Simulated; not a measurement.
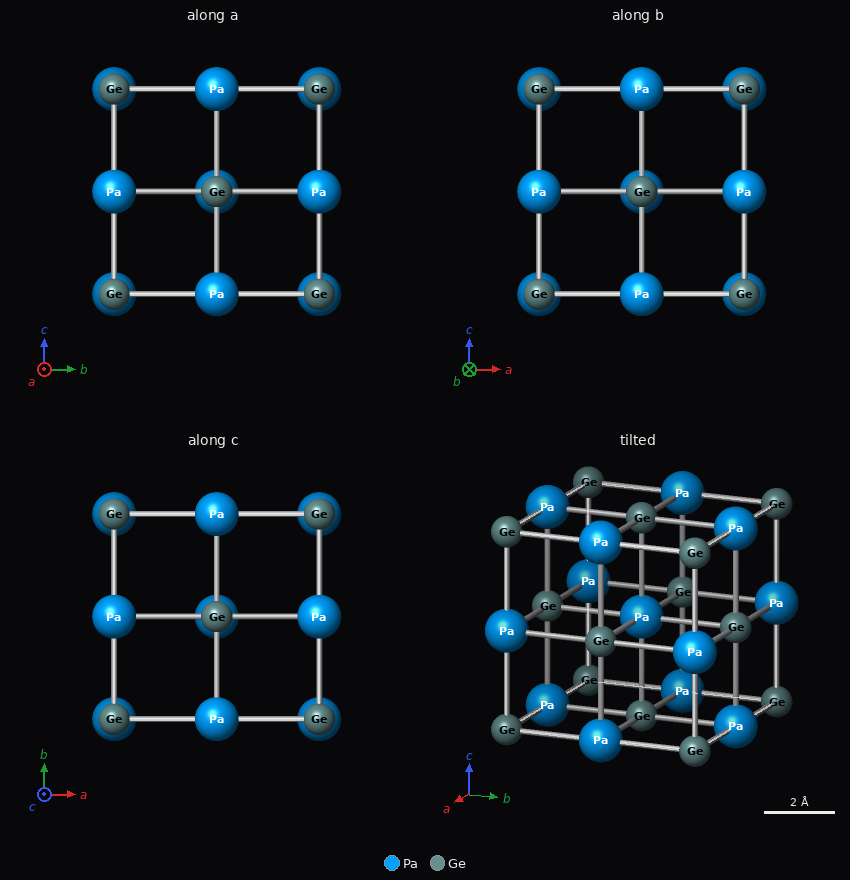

Structure drawing (ball-and-stick), viewed along the a axis, along the b axis, along the c axis and slightly off an axis. The conventional unit cell is drawn as a box.

Lattice parameters: a = 5.8637 Å, b = 5.8637 Å, c = 5.8637 Å, α = 90.000°, β = 90.000°, γ = 90.000°.

Convert the drawing into a CIF with its space group and independent sites.

```cif
data_structure
_symmetry_space_group_name_H-M 'F m -3 m'
_symmetry_Int_Tables_number 225
_cell_length_a 5.8637
_cell_length_b 5.8637
_cell_length_c 5.8637
_cell_angle_alpha 90.000
_cell_angle_beta 90.000
_cell_angle_gamma 90.000
_cell_volume 201.61
loop_
_atom_site_label
_atom_site_type_symbol
_atom_site_symmetry_multiplicity
_atom_site_Wyckoff_symbol
_atom_site_fract_x
_atom_site_fract_y
_atom_site_fract_z
_atom_site_occupancy
Pa1 Pa 4 b 0.5000 0.0000 0.0000 1
Ge1 Ge 4 a 0.0000 0.0000 0.0000 1
```

Provenance: a structure type filled with these elements by a generator (whether the compound takes this form wasn't checked). Earlier steps of the study may have refined or changed the cell and positions. It went into a calculation with the program.

At this level of theory the cell isn't at rest (stretched, at -5 GPa), so its distances can differ from those at equilibrium, the more so the softer the solid.

Timing: the PBEsol single point behind this (2 atoms in its input) took 1.9 s (wall time) on 4 threads (processor not recorded). Launch command: `dft run input.yaml --threads 4 --pin off --max-ram 4096MiB --backend cpu --events-out ev --progress --plain --runs-dir out`. The program was a development build.
